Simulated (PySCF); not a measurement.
## NMR shielding calculation, with input and output: C5H13Ge (charge −1)

- system: C5H13Ge, charge −1, SMILES CC[CH2][GeH-][CH2]C
- method: GIAO PBE0/pcSseg-1 NMR shielding, non-relativistic, gas phase (PySCF 2.14.0)

The geometry comes from this level: GFN2-xTB. Figures and captions count atoms from 1; the log counts them from 0 in places.

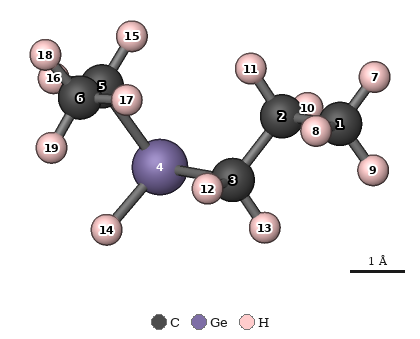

**Figure 1.** The input geometry (ball-and-stick view, seen at a tilt; atoms are numbered from 1 in the order of the input). Sticks mark near contacts. Bond lengths as drawn: C–C 1.51 to 1.53 Å, C–Ge 2.07 Å, C–H 1.09 to 1.10 Å and Ge–H 1.67 Å.

The input:
```
{"job": {"kind": "nmr", "xc": "PBE0", "basis": "pcSseg-1", "pop": false}, "charge": -1, "multiplicity": 1}
C      2.634171     0.374548     0.592447
C      1.475570     0.418586    -0.405620
C      0.731219    -0.895161    -0.531963
Ge    -0.743409    -0.763487    -1.979140
C     -1.990673     0.509457    -0.925279
C     -2.280294     0.148860     0.516450
H      3.146295     1.337959     0.660074
H      2.267740     0.112837     1.585602
H      3.362949    -0.379913     0.293712
H      1.866880     0.707668    -1.387628
H      0.776072     1.200169    -0.095729
H      0.345029    -1.188307     0.447130
H      1.445194    -1.676331    -0.824983
H     -1.522604    -2.116381    -1.386539
H     -1.576340     1.527048    -0.964647
H     -2.942341     0.561710    -1.471246
H     -1.369387     0.193245     1.112229
H     -3.017193     0.817663     0.988052
H     -2.664759    -0.869040     0.570089
```

The first line tells a small driver script what to run in PySCF; the rest is the geometry in Å.

Run as:
```bash
OMP_NUM_THREADS=1 python <driver script> task.json out
```

What the program printed:
```
coarse grid: 65456 points
cycle   1  E = -2274.4797650391  dE = -5.859e-01  |g| = 9.348e-01  |ddm| = 3.750e+00
cycle   2  E = -2274.4148335516  dE =  6.493e-02  |g| = 9.914e-01  |ddm| = 1.715e+00
cycle   3  E = -2274.6001597731  dE = -1.853e-01  |g| = 1.540e-01  |ddm| = 1.026e+00
cycle   4  E = -2274.6066970487  dE = -6.537e-03  |g| = 3.455e-02  |ddm| = 2.312e-01
cycle   5  E = -2274.6069479323  dE = -2.509e-04  |g| = 9.265e-03  |ddm| = 3.599e-02
cycle   6  E = -2274.6069684583  dE = -2.053e-05  |g| = 1.550e-03  |ddm| = 1.397e-02
cycle   7  E = -2274.6069691654  dE = -7.071e-07  |g| = 3.848e-04  |ddm| = 3.106e-03
final grid: 138920 points
cycle   8  E = -2274.6069818439  dE = -2.488e-07  |g| = 5.096e-04  |ddm| = 4.412e-03
cycle   9  E = -2274.6069817788  dE =  6.514e-08  |g| = 7.089e-04  |ddm| = 1.391e-03
cycle  10  E = -2274.6069819128  dE = -1.340e-07  |g| = 4.447e-05  |ddm| = 7.989e-04
cycle  11  E = -2274.6069819132  dE = -4.538e-10  |g| = 1.504e-05  |ddm| = 5.580e-05
```

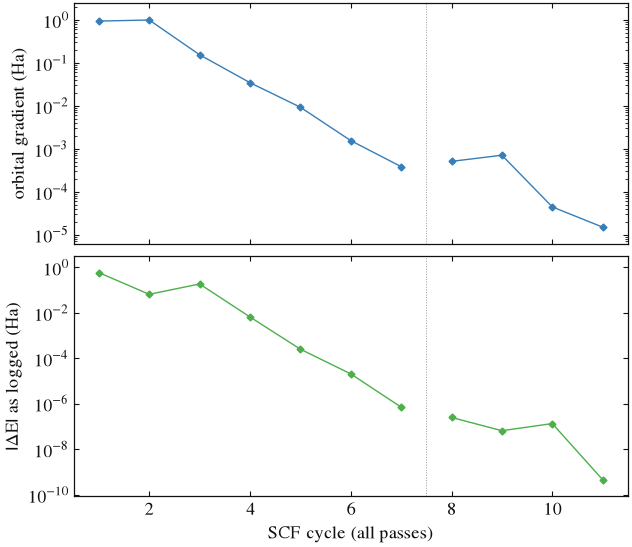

**Figure 2.** Convergence of the self-consistent field: orbital gradient and size of the energy change against the SCF cycle. The dotted line marks the change from a coarse to the final integration grid. The first 7 cycles use a coarse grid, the final grid takes over at cycle 8, and the field converges after 11 cycles in all.

```
converged SCF energy = -2274.6069819132

GIAO shielding tensors (ppm)
atom      isotropic    diamagn.    paramagn.     s11        s22        s33       span
  0 C      162.052     246.254     -84.201    145.202    153.461    187.494     42.292
  1 C      158.733     246.284     -87.550    144.389    160.311    171.500     27.111
  2 C      164.396     246.804     -82.408    143.845    161.398    187.944     44.098
  3 Ge    1495.559    2752.041   -1256.483   1396.018   1452.882   1637.775    241.757
  4 C      169.036     245.395     -76.358    155.346    169.145    182.618     27.272
  5 C      166.522     246.279     -79.757    141.143    172.245    186.178     45.034
  6 H       30.558      28.923       1.636     25.798     27.802     38.075     12.277
  7 H       30.916      30.566       0.350     27.079     29.622     36.047      8.968
  8 H       31.030      29.646       1.383     27.533     29.074     36.483      8.950
  9 H       30.509      31.332      -0.822     25.029     31.580     34.918      9.888
 10 H       30.515      32.771      -2.257     24.168     33.051     34.325     10.157
 11 H       30.165      33.057      -2.892     25.696     31.005     33.793      8.097
 12 H       31.817      32.574      -0.757     27.146     31.027     37.278     10.132
 13 H       27.656      29.506      -1.850     23.428     24.568     34.972     11.544
 14 H       31.488      31.416       0.073     28.496     29.722     36.247      7.752
 15 H       31.449      31.034       0.415     26.301     30.189     37.856     11.555
 16 H       30.168      32.418      -2.251     24.731     31.686     34.086      9.355
 17 H       30.134      29.412       0.722     24.346     27.544     38.513     14.167
 18 H       30.631      30.920      -0.289     26.257     29.578     36.059      9.802
```

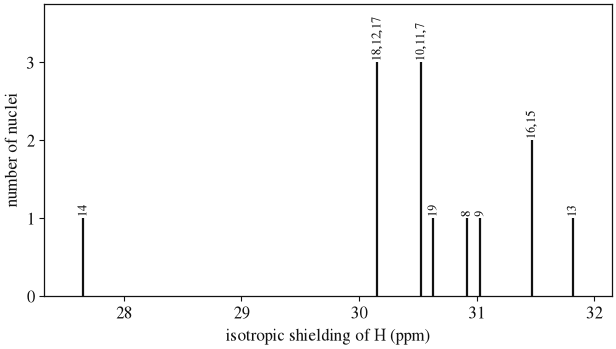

**Figure 3.** Isotropic shieldings of the hydrogen nuclei in this fixed geometry, labelled by atom number; shielding grows to the right, so chemical shift grows to the left. The least shielded is H14 (27.7 ppm), the most shielded H13 (31.8 ppm).

Summary:

| quantity | value |
| --- | --- |
| outcome | converged |
| total energy | −2274.606982 hartree |
| HOMO | 0.04 eV |
| LUMO | 4.93 eV |
| isotropic shielding, C | 158.7 to 169.0 ppm |
| isotropic shielding, Ge | 1495.6 ppm |
| isotropic shielding, H | 27.7 to 31.8 ppm |
| hardware | 1 CPU thread, shared host |
| wall time | 48 s |
| peak memory | 0.92 GiB |

Notes:

Spin–orbit coupling is left out, which matters for the heavy atoms. The highest filled orbital lies above zero: either the extra electron isn't bound at this level, or the self-interaction error of the functional lifts the level.

Hardware: one thread of Intel Xeon Platinum 8488C. The machine was shared with other jobs.
